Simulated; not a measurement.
# linear Li chain: how converged is the conductance?

Wanted: the settings that a converged conductance needs.

Calculated with an electronic-structure code; DFT PBE, plane waves, PAW; relaxation of a chain's period, in the first sound run; inputs show where later runs differ.

## 1. Starting point

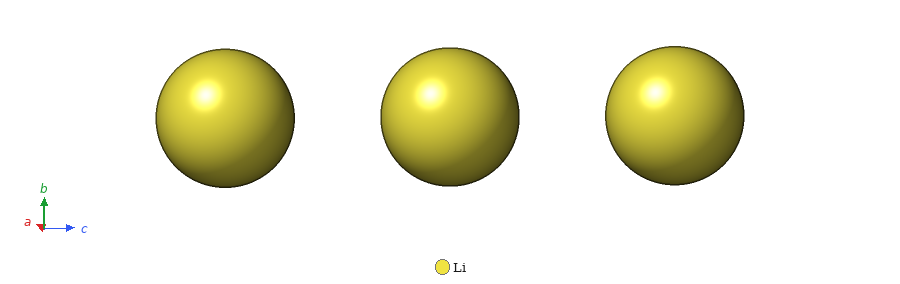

The starting structure, seen from the side, with the c axis across the page (lithium yellow). 1×1×2 cells are drawn. Some periodic images of atoms are drawn too.

The cell holds 1 atom: 1 Li. Its edges and angles: a = 7.500 Å, b = 7.500 Å, c = 2.381 Å, α = 90.0°, β = 90.0°, γ = 90.0°. Vacuum lies along a and b. The structure's axis is c.

## 2. Relaxation of atoms and period

Band widths follow the bond lengths, so the chain is relaxed first. The atoms and the third cell vector are free; the box across stays fixed as vacuum. Moments are seeded so that a magnetic state can form if it lies lower. A Fermi-Dirac smearing is set since the result may be a metal. The pressure printed is a third of the stress's trace over the whole box, vacuum included; only the stress along the axis is relaxed.

input.yaml

```yaml
crystal:
  lattice:
    - [7.5, 0.0, 0.0]
    - [0.0, 7.5, 0.0]
    - [0.0, 0.0, 2.3808]
  atoms:
    - { symbol: Li, position: [0.5, 0.5, 0.0], spin: 0.5 }
magnetization:
  spin_polarized: true
kpoints:
  mp_grid: { grid: [1, 1, 34] }
scf:
  occupations: { method: fermi_dirac, width: 0.05 }
hamiltonian:
  xc: pbe
relax:
  cell: { fix: [a, b, alpha, beta, gamma] }
  max_steps: 60
```

Run with:

```bash
dft run input.yaml --threads 4 --pin off --max-ram 8192MiB --backend cpu --events-out ev --progress --plain --runs-dir out
```

Numbers of over 12 decimals in the logs are rounded to 6 here.

Log:

```text
Engine: dft, x86_64-unknown-linux-gnu
Pseudopotentials: kind: paw
Pseudopotential: Li, paw, valence charge 3, recommended cutoff 420 eV (normal), Li.paw
Functional definition: PBE
  parameter kappa = 0.804
  parameter beta = 0.066725
  exchange = pbe_x(kappa = kappa, mu = beta*pi^2/3)
  correlation = pbe_c(beta = beta)
Crystal: 1 atoms, lattice volume = 133.920 Å³
Basis set: ecut = 420 eV, 2599 PW (Γ), exchange–correlation on 108×108×32 points (8 copies of the dense FFT grid, shifted against one another)
Bands: 6, of which v1, the nominal top of the filled ones, is band 2 counted from 1 (1 counted from 0)
Symmetry: 16 space group operations
Space group: P4/mmm (ITA 123), of the structure as read, at distance tolerance 5.1e-5 Å
Magnetic group: BNS 123.339 (UNI 999), of the structure as read, at distance tolerance 5.1e-5 Å
k-points: 18 of 34
Non-local potential: Li, projectors of the file, l = 0: 3, l = 1: 2, l = 2: 1
PAW form: soft (Blöchl's): semilocal exchange-correlation on the pseudo side does not see the compensation charge
PAW one-centre angular grid: Li, 110 points (default); XC on 64 Gauss nodes
Initial density: superposition of atomic densities (neutral atoms: chi_scale 0, normalization atom)
Starting moments: Σ|m| = 0.5 μB on 1 of 1 site
Initial wavefunctions: pseudopotential atomic-orbital guess
Functional: x = pbe(κ = 0.804, μ = 0.219515), c = pbe(β = 0.066725)
iter 1 solved again at ethr=1.64e-3 eV; its pass at ethr=3.10e-3 eV (dr2=4.91e-2 eV) is discarded
SCF iter   1: F=—  HF=-203.292667 eV  |F-HF|=—  |Δ(HF+E_count)|=         —  Δρ=1.91e-2 (↑1.89e-2 ↓1.91e-2)  dr2=4.96e-2  dr2_m=4.38e-1  M=0.089 μB ∫|m|=0.090 μB  β_m=0.30  ethr=1.64e-3  ⟨swp⟩=1.0  Hψ=2287  notcnv=0
preconditioner: auto → LDOS  [metal: Δε(μ)=0.102 eV  Ē_g=4.738 eV  σ=0.050 eV  W_gap=0.47  n_scr=8 (ndim 8)  ℏωp=3.2 eV  f_vac=0.288  D(μ)=0.53/eV (n_scr^D=4)]
spin=Collinear: LDOS preconditioning applied to the charge; magnetization (m = ρ↑ − ρ↓) channel mixes plain (no charge-response kernel on spin).
SCF iter   2: F=—  HF=-203.390845 eV  |F-HF|=—  |Δ(HF+E_count)|=   9.82e-2  Δρ=1.36e-2 (↑1.33e-2 ↓1.36e-2)  dr2=3.29e-2  dr2_m=2.19e-1  M=0.072 μB ∫|m|=0.073 μB  β_m=0.30  ethr=1.64e-3  ⟨swp⟩=1.6  Hψ=242  notcnv=0
SCF iter   3: F=—  HF=-203.435291 eV  |F-HF|=—  |Δ(HF+E_count)|=   4.44e-2  Δρ=9.50e-3 (↑9.47e-3 ↓9.50e-3)  dr2=6.12e-4  dr2_m=1.10e-1  M=0.055 μB ∫|m|=0.056 μB  β_m=0.30  ethr=1.10e-3  ⟨swp⟩=2.6  Hψ=400  notcnv=0
SCF iter   4: F=—  HF=-203.462635 eV  |F-HF|=—  |Δ(HF+E_count)|=   2.73e-2  Δρ=6.75e-3 (↑6.71e-3 ↓6.75e-3)  dr2=3.45e-4  dr2_m=5.54e-2  M=0.043 μB ∫|m|=0.044 μB  β_m=0.30  ethr=2.04e-5  ⟨swp⟩=2.0  Hψ=422  notcnv=0
SCF iter   5: F=—  HF=-203.478002 eV  |F-HF|=—  |Δ(HF+E_count)|=   1.54e-2  Δρ=4.78e-3 (↑4.76e-3 ↓4.78e-3)  dr2=5.74e-6  dr2_m=2.79e-2  M=0.032 μB ∫|m|=0.033 μB  β_m=0.30  ethr=1.15e-5  ⟨swp⟩=2.0  Hψ=432  notcnv=0
SCF iter   6: F=—  HF=-203.485010 eV  |F-HF|=—  |Δ(HF+E_count)|=   7.01e-3  Δρ=3.39e-3 (↑3.38e-3 ↓3.39e-3)  dr2=2.45e-6  dr2_m=1.41e-2  M=0.025 μB ∫|m|=0.026 μB  β_m=0.30  ethr=1.91e-7  ⟨swp⟩=2.0  Hψ=274  notcnv=0
SCF iter   7: F=—  HF=-203.488688 eV  |F-HF|=—  |Δ(HF+E_count)|=   3.68e-3  Δρ=2.41e-3 (↑2.41e-3 ↓2.41e-3)  dr2=3.24e-7  dr2_m=7.11e-3  M=0.019 μB ∫|m|=0.020 μB  β_m=0.30  ethr=8.16e-8  ⟨swp⟩=2.0  Hψ=383  notcnv=0
Mixer restart at iter 7: flushing history
spin-set hold released at iteration 7 (site moments contracting): the magnetisation degrees of freedom join the quasi-Newton model from the next iteration; the mixer history was flushed
SCF iter   8: F=—  HF=-203.490617 eV  |F-HF|=—  |Δ(HF+E_count)|=   1.93e-3  Δρ=1.71e-3 (↑1.71e-3 ↓1.71e-3)  dr2=1.23e-7  dr2_m=3.60e-3  M=0.015 μB ∫|m|=0.016 μB  β_m=0.65  ethr=1.08e-8  ⟨swp⟩=2.1  Hψ=276  notcnv=0
SCF iter   9: F=—  HF=-203.492852 eV  |F-HF|=—  |Δ(HF+E_count)|=   2.24e-3  Δρ=6.05e-5 (↑6.05e-5 ↓5.97e-5)  dr2=6.63e-9  dr2_m=4.43e-6  M=0.003 μB ∫|m|=0.004 μB  β_m=0.82  ethr=4.11e-9  ⟨swp⟩=3.0  Hψ=331  notcnv=0
SCF iter  10: F=—  HF=-203.492895 eV  |F-HF|=—  |Δ(HF+E_count)|=   4.27e-5  Δρ=2.87e-5 (↑2.87e-5 ↓2.80e-5)  dr2=4.14e-9  dr2_m=9.87e-7  M=0.002 μB ∫|m|=0.002 μB  β_m=0.91  ethr=2.21e-10  ⟨swp⟩=4.5  Hψ=512  notcnv=0
SCF iter  11: F=—  HF=-203.492904 eV  |F-HF|=—  |Δ(HF+E_count)|=   8.69e-6  Δρ=4.21e-6 (↑4.21e-6 ↓4.15e-6)  dr2=6.97e-11  dr2_m=2.14e-8  M=0.000 μB ∫|m|=0.000 μB  β_m=0.96  ethr=1.38e-10  ⟨swp⟩=4.2  Hψ=486  notcnv=0
SCF iter  12: F=—  HF=-203.492904 eV  |F-HF|=—  |Δ(HF+E_count)|=   1.93e-7  Δρ=1.18e-7 (↑1.18e-7 ↓1.14e-7)  dr2=9.73e-13  dr2_m=1.60e-11  M=-0.000 μB ∫|m|=0.000 μB  β_m=0.98  ethr=2.32e-12  ⟨swp⟩=3.5  Hψ=455  notcnv=0
SCF iter  13: F=-203.492904 eV  HF=-203.492904 eV  |F-HF|=8.90e-12  |Δ(HF+E_count)|=  3.17e-10  Δρ=2.02e-8 (↑2.02e-8 ↓2.01e-8)  dr2=2.59e-13  dr2_m=4.73e-13  M=-0.000 μB ∫|m|=0.000 μB  ethr=1.00e-12  ⟨swp⟩=2.1  Hψ=380  notcnv=0
WARN: the starting moments were not kept: the SCF closed with an absolute magnetisation of 8.6e-7 μB, where they sum to 0.5 μB in size (1 site). That is at most 0.1 of that sum. Measured as dr2_m measures the in/out step, that magnetisation stands 6.0e-14 eV from none, at or under the dr2_threshold of 1.0e-7 eV: it is no larger than a step whose dr2_m would equal this threshold. The system may hold no moment; this SC [...]
SCF 1 converged in 13 iterations: F = -203.492904 eV  dr2 = 2.59e-13
  greatest PAW one-centre occupation: 1.000 electrons in one spin orbital (limit 2), on the Li atom at site 0 (counted from 0), in its partial waves of l = 0
relax step   1: F+E_penalty+E_count = -203.49290404 eV  Δ(F+E_penalty+E_count) = +0.000e0 eV  max|allowed force component| = 0.000e0 eV/Å  Δτ_max = 0.0000 Å  P = +0.635 GPa  Ω = 133.920 Å³  fix = [a, b, alpha, beta, gamma]  reactions: a -0.333, b -0.333 GPa  (13 SCF iters, dr2 threshold 1.00e-7 eV, accepted)
Crystal: 1 atoms, lattice volume = 140.449 Å³
Basis set: ecut = 420 eV, 2745 PW (Γ), exchange–correlation on 108×108×32 points (8 copies of the dense FFT grid, shifted against one another)
Initial density: handed on by an earlier stage of this run
Starting moments: Σ|m| = 0.5 μB on 1 of 1 site; this step starts from the density that it was given
Initial wavefunctions: those handed on with the density
iter 1 solved again at ethr=1.34e-5 eV; its pass at ethr=3.10e-3 eV (dr2=4.02e-4 eV) is discarded
SCF iter   1: F=—  HF=-203.580473 eV  |F-HF|=—  |Δ(HF+E_count)|=         —  Δρ=8.17e-4 (↑7.93e-4 ↓8.17e-4)  dr2=4.02e-4  dr2_m=8.09e-4  M=-0.005 μB ∫|m|=0.006 μB  β_m=0.30  ethr=1.34e-5  ⟨swp⟩=1.1  Hψ=2230  notcnv=0
[...]
relax step   8: F+E_penalty+E_count = -203.72459523 eV  Δ(F+E_penalty+E_count) = -2.506e-5 eV  max|allowed force component| = 0.000e0 eV/Å  Δτ_max = 0.0000 Å  P = -0.207 GPa  Ω = 169.392 Å³  energy of the carried Pulay correction = -2.010e-5 eV  fix = [a, b, alpha, beta, gamma]  reactions: a -0.310, b -0.310 GPa  (7 SCF iters, accepted)
Basis set: ecut = 420 eV, 3323 PW (Γ), exchange–correlation on 108×108×48 points (8 copies of the dense FFT grid, shifted against one another)
Initial wavefunctions: pseudopotential atomic-orbital guess (no wavefunctions were taken with the density)
iter 1 solved again at ethr=1.13e-6 eV; its pass at ethr=3.10e-3 eV (dr2=3.39e-5 eV) is discarded
SCF iter   1: F=—  HF=-203.721513 eV  |F-HF|=—  |Δ(HF+E_count)|=         —  Δρ=1.36e-4 (↑1.36e-4 ↓1.36e-4)  dr2=2.62e-5  dr2_m=1.60e-13  M=-0.000 μB ∫|m|=0.000 μB  β_m=0.30  ethr=1.13e-6  ⟨swp⟩=2.7  Hψ=2404  notcnv=0
preconditioner: auto → none  [insulator: Δε(μ)=0.171 eV  Ē_g=3.901 eV  σ=0.050 eV  W_gap=0.69  n_scr=8 (ndim 8)  ℏωp=2.9 eV  f_vac=0.292  D(μ)=0.64/eV (n_scr^D=0)  ε∞_Penn≈1.5]
SCF iter   2: F=—  HF=-203.723461 eV  |F-HF|=—  |Δ(HF+E_count)|=   1.95e-3  Δρ=9.48e-5 (↑9.48e-5 ↓9.48e-5)  dr2=3.46e-6  dr2_m=1.20e-13  M=-0.000 μB ∫|m|=0.000 μB  β_m=0.38  ethr=8.73e-7  ⟨swp⟩=1.9  Hψ=320  notcnv=0
SCF iter   3: F=—  HF=-203.725370 eV  |F-HF|=—  |Δ(HF+E_count)|=   1.91e-3  Δρ=4.72e-5 (↑4.72e-5 ↓4.72e-5)  dr2=2.67e-6  dr2_m=7.22e-14  M=-0.000 μB ∫|m|=0.000 μB  β_m=0.69  ethr=1.15e-7  ⟨swp⟩=3.0  Hψ=406  notcnv=0
SCF iter   4: F=—  HF=-203.726276 eV  |F-HF|=—  |Δ(HF+E_count)|=   9.06e-4  Δρ=1.53e-5 (↑1.53e-5 ↓1.53e-5)  dr2=7.57e-7  dr2_m=2.19e-14  M=-0.000 μB ∫|m|=0.000 μB  β_m=0.82  ethr=8.91e-8  ⟨swp⟩=2.9  Hψ=388  notcnv=0
SCF iter   5: F=—  HF=-203.726429 eV  |F-HF|=—  |Δ(HF+E_count)|=   1.53e-4  Δρ=2.51e-6 (↑2.51e-6 ↓2.51e-6)  dr2=1.16e-8  dr2_m=4.50e-15  M=-0.000 μB ∫|m|=0.000 μB  β_m=0.91  ethr=2.52e-8  ⟨swp⟩=2.1  Hψ=332  notcnv=0
SCF iter   6: F=—  HF=-203.726435 eV  |F-HF|=—  |Δ(HF+E_count)|=   5.31e-6  Δρ=3.35e-7 (↑3.35e-7 ↓3.35e-7)  dr2=1.35e-9  dr2_m=1.05e-15  M=-0.000 μB ∫|m|=0.000 μB  β_m=0.95  ethr=3.87e-10  ⟨swp⟩=2.7  Hψ=276  notcnv=0
SCF iter   7: F=—  HF=-203.726435 eV  |F-HF|=—  |Δ(HF+E_count)|=   9.18e-8  Δρ=3.97e-8 (↑3.93e-8 ↓3.97e-8)  dr2=3.60e-11  dr2_m=1.40e-16  M=-0.000 μB ∫|m|=0.000 μB  β_m=0.95  ethr=4.51e-11  ⟨swp⟩=2.2  Hψ=260  notcnv=0
SCF iter   8: F=—  HF=-203.726506 eV  |F-HF|=—  |Δ(HF+E_count)|=   7.08e-5  Δρ=4.76e-7 (↑4.76e-7 ↓4.76e-7)  dr2=4.14e-9  dr2_m=4.25e-17  M=-0.000 μB ∫|m|=0.000 μB  β_m=0.95  ethr=1.00e-12  ⟨swp⟩=6.7  Hψ=624  notcnv=0
SCF iter   9: F=—  HF=-203.726506 eV  |F-HF|=—  |Δ(HF+E_count)|=  7.99e-11  Δρ=4.75e-7 (↑4.75e-7 ↓4.75e-7)  dr2=4.12e-9  dr2_m=3.88e-17  M=-0.000 μB ∫|m|=0.000 μB  β_m=0.76  ethr=1.20e-12  ⟨swp⟩=1.5  Hψ=234  notcnv=0
SCF iter  10: F=—  HF=-203.726506 eV  |F-HF|=—  |Δ(HF+E_count)|=   3.91e-9  Δρ=4.80e-7 (↑4.80e-7 ↓4.80e-7)  dr2=4.08e-9  dr2_m=1.37e-17  M=-0.000 μB ∫|m|=0.000 μB  β_m=0.88  ethr=1.20e-12  ⟨swp⟩=1.6  Hψ=236  notcnv=0
SCF iter  11: F=—  HF=-203.726506 eV  |F-HF|=—  |Δ(HF+E_count)|=   1.25e-8  Δρ=5.03e-7 (↑5.03e-7 ↓5.03e-7)  dr2=4.34e-9  dr2_m=6.59e-19  M=0.000 μB ∫|m|=0.000 μB  β_m=0.58  ethr=1.20e-12  ⟨swp⟩=1.7  Hψ=240  notcnv=0
SCF iter  12: F=—  HF=-203.726506 eV  |F-HF|=—  |Δ(HF+E_count)|=   2.26e-8  Δρ=4.57e-7 (↑4.57e-7 ↓4.57e-7)  dr2=3.68e-9  dr2_m=2.81e-17  M=-0.000 μB ∫|m|=0.000 μB  β_m=0.49  ethr=1.20e-12  ⟨swp⟩=1.7  Hψ=240  notcnv=0
SCF iter  13: F=—  HF=-203.726506 eV  |F-HF|=—  |Δ(HF+E_count)|=   3.59e-8  Δρ=3.67e-7 (↑3.66e-7 ↓3.67e-7)  dr2=2.38e-9  dr2_m=1.72e-16  M=-0.000 μB ∫|m|=0.000 μB  β_m=0.37  ethr=1.20e-12  ⟨swp⟩=2.3  Hψ=266  notcnv=0
SCF iter  14: F=—  HF=-203.726506 eV  |F-HF|=—  |Δ(HF+E_count)|=   6.14e-8  Δρ=3.36e-8 (↑3.27e-8 ↓3.36e-8)  dr2=1.33e-11  dr2_m=1.29e-15  M=-0.000 μB ∫|m|=0.000 μB  β_m=0.69  ethr=1.20e-12  ⟨swp⟩=2.7  Hψ=300  notcnv=0
SCF iter  15: F=-203.726506 eV  HF=-203.726506 eV  |F-HF|=6.42e-12  |Δ(HF+E_count)|=  4.43e-10  Δρ=9.40e-9 (↑9.38e-9 ↓9.40e-9)  dr2=5.01e-13  dr2_m=6.03e-16  M=-0.000 μB ∫|m|=0.000 μB  ethr=1.00e-12  ⟨swp⟩=4.2  Hψ=504  notcnv=0
the starting moments were not kept: the SCF closed with an absolute magnetisation of 8.6e-8 μB, where they sum to 0.5 μB in size (1 site). That is at most 0.1 of that sum. Measured as dr2_m measures the in/out step, that magnetisation stands 5.9e-16 eV from none, at or under the dr2_threshold of 1.0e-11 eV: it is no larger than a step whose dr2_m would equal this threshold.
SCF 9 converged in 15 iterations: F = -203.726506 eV  dr2 = 5.01e-13
relax step   9: F+E_penalty+E_count = -203.72650565 eV  Δ(F+E_penalty+E_count) = -1.910e-3 eV  max|allowed force component| = 0.000e0 eV/Å  Δτ_max = 0.0000 Å  P = -0.192 GPa  Ω = 169.392 Å³  fix = [a, b, alpha, beta, gamma]  reactions: a -0.307, b -0.307 GPa  stress off target by 3.83e-2 GPa on what of the cell is left free  SCF on the basis re-selected at this cell (its energy is not comparable with the rows above)  (15 SCF iters)
basis re-selected at this cell: Δ(F+E_penalty+E_count) = -1.910e-3 eV, ΔP = +0.015 GPa vs the last step (what re-selecting the basis moved, of the pressure what is left beyond the Pulay correction that the steps carried, after the strain that the cell walked since its last selection, with what the two solves' SCF thresholds leave and, on support functions, any second-order correction that the steps lacked; it is no measure of the basis error at this ecutwfc). The dense FFT grid was sized anew with the basis: this SCF ran on 54×54×24 points, the steps before it on 54×54×16, so part of this shift can come from that change (see relax.cell in the input reference). [rest of the remark cut]
SCF converged after 15 iterations
Magnetization: -0.0000 μB (1.5000 up, 1.5000 down)
Absolute magnetization: 0.0000 μB (∫|ρ↑−ρ↓|, with the PAW one-centre terms)
Spin contamination: 0.0000 ħ² per cell (⟨S²⟩ above its minimum at these occupations)
Per-site moments (μB) at R_I (Å): [(-2.999434991127414e-8, 1.242209)]
Free energy (F): -203.726506 eV
Harris-Foulkes:  -203.726506 eV  (|F-HF|=6.42e-12)
Internal energy: -203.720980 eV  (E = F + TS)
E sigma→0 (E₀):  -203.723743 eV
Entropy (-TS):   -0.005525 eV (-5.525 meV/atom)
Fermi energy:    -2.792256 eV
--- Per-component energies (eV) ---
  E_band       = -104.869584
  E_kinetic    = 19.477036
  E_local      = -208.974322  (includes V_loc(G=0)·N_el)
  E_nonlocal   = -33.299719
  E_hartree    = 70.704937
  E_xc         = -8.558177
  E_vxc        = -10.964644  (∫ρ·V_xc dr)
  E_paw        = -20.951907  (= ΣΔE_a)
  E_vpaw       = -12.517820  (= ΣTr[D̂ρ^β])
  E_aug_tail   = 0.000010  (compensation charges beyond the density's cutoff)
  E_ewald      = -22.118839
  E_smearing   = -0.005525  (= −TS)
  E_closure    = -0.000000  (closes the sum)
  Σ components = -203.726506   (vs F -203.726506, Δ=0.00e0)
--- Forces (eV/Å), atoms counted from 1 ---
  atom   1  Li    -0.00000000     0.00000000     0.00000000
  max |Σ_I F_I| component: 1.58e-30 eV/Å
--- Stress (GPa, compression-positive) ---
       -0.306693       0.000000       0.000000
        0.000000      -0.306693       0.000000
        0.000000       0.000000       0.038293
  P = ⅓ Tr σ = -0.1917 GPa (-1.917 kbar)
--- Relaxed structure (8 steps of the walk, 8 accepted, 1 SCFs on fresh bases) ---
  F+E_penalty+E_count = -203.72650565 eV   max|allowed force component| = 0.000e0 eV/Å   (the final SCF, on the basis selected at the relaxed cell)
  cell:  # Å, volume = 169.3921 Å³
    - [7.5, 0.0, 0.0]
    - [0.0, 7.5, 0.0]
    - [0.0, 0.0, 3.011415]
  atoms:
    - { symbol: Li, position: [0.5, 0.5, 0.0] }
```

Wall time 7.6 s (4 threads of Intel Xeon Platinum 8259CL at 2.50GHz (Skylake/Cascade Lake), shared host); peak memory 0.45 GiB; 26 s of CPU time.

Relaxation path:

```tsv
step	energy less that of the first step (eV)	largest force component (eV/Å)	pressure (GPa)	volume (Å³)
1	0.0000	0.0000	0.64	133.92
2	-0.0896	0.0000	0.40	140.45
3	-0.1525	0.0000	0.21	146.94
4	-0.1946	0.0000	0.06	153.46
5	-0.2201	0.0000	-0.07	160.16
6	-0.2309	0.0000	-0.17	166.86
7	-0.2317	0.0000	-0.20	168.96
8	-0.2317	0.0000	-0.21	169.39
9*	-0.2336	0.0000	-0.19	169.39
```

Relaxation steps marked * repeat the geometry before them on a plane-wave basis chosen anew for their cell, so energy and pressure can jump there.

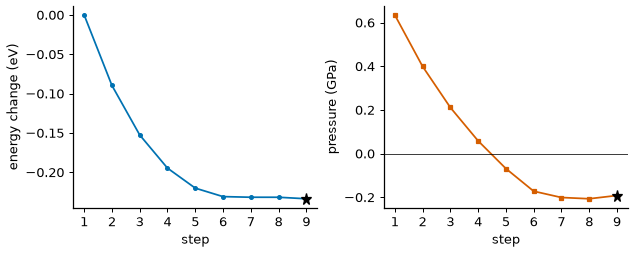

Energy and pressure along the relaxation. Stars mark steps on a basis chosen anew.

```tsv
cell as run	before	after	change
c (Å)	2.381	3.011	+26.5 %
```

Final coordinates:

```xyz
1
Lattice="7.5000 0.0000 0.0000 0.0000 7.5000 0.0000 0.0000 0.0000 3.0114" Properties=species:S:1:pos:R:3
Li    3.7500    3.7500    0.0000
```

This step gave:

```yaml
energy_at_zero_smearing: -203.7237 eV
cell_length_along_the_wire: 3.011 Å
```

The cell's length comes to 3.011 Å with no moment. That is +26 % against the start, more than a small adjustment.

The cell grew by 26.5 % in its periodic edges.

[end of part 1 of 4]

[Logs are printed without paths, hosts, clocks, repeated set-up lines and the standing remarks that a program may print on its own settings, such as how far it seeks lower states.]

[Hosts, paths, dates, database ids (printed as entryN), source tags and the programs' standing remarks are cut or masked in the printed files.]
